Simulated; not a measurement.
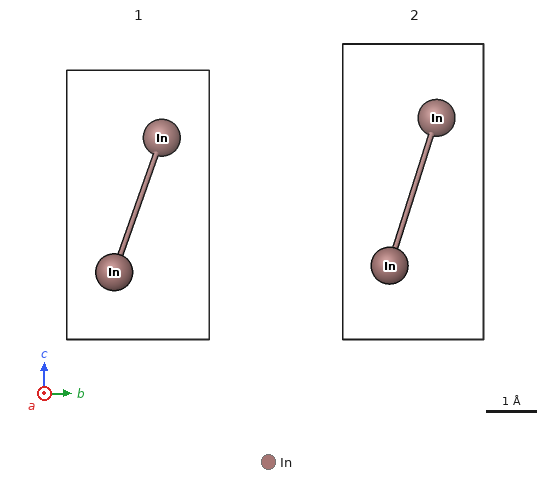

Two geometries of solid In (built on the hcp type) (coarse preliminary run), drawn at one scale. One is the start of a relaxation, the other its converged end. The picture is a ball-and-stick view of the cell of the calculation, seen along the a axis.

Method: DFT PBE, scalar-relativistic, plane waves, PAW. Settings: plane-wave cutoff 600 eV; k-point mesh 8 × 8 × 4; occupations gaussian; smearing width 0.05 eV; no spin polarisation; cell and atoms relaxed; force threshold 0.03 eV/Å; at most 60 steps.

Question: Which geometry has the lower energy?

Answer: Structure 2 is the relaxed one. No atom moves by more than 0.005 Å relative to the cell. The drawn cell changes as follows: a = b 3.332 → 3.289 Å (−1.3 %), c 5.442 → 5.978 Å (+9.8 %); the volume changes by +7.1 %. Among the contacts that change: In–In 3.332 → 3.541 Å, In–In 3.332 → 3.289 Å. The space group stays P6_3/mmc (No. 194). After 6 accepted moves (7 points after the start) the energy has fallen by 70.7 meV per cell of the calculation. All forces vanish by symmetry, so only the cell relaxes. Pressure: 2.23 GPa at the start and 0.00 GPa at the end. At 1 point the geometry stayed and the basis and grid were re-selected for the new cell (energy shift of 0.1 meV per cell of the calculation at most each time).

Cost: the PBE cell relaxation behind this (2 atoms in its input) took 6.7 s of wall time on 4 threads (processor not recorded). The program was a development build.
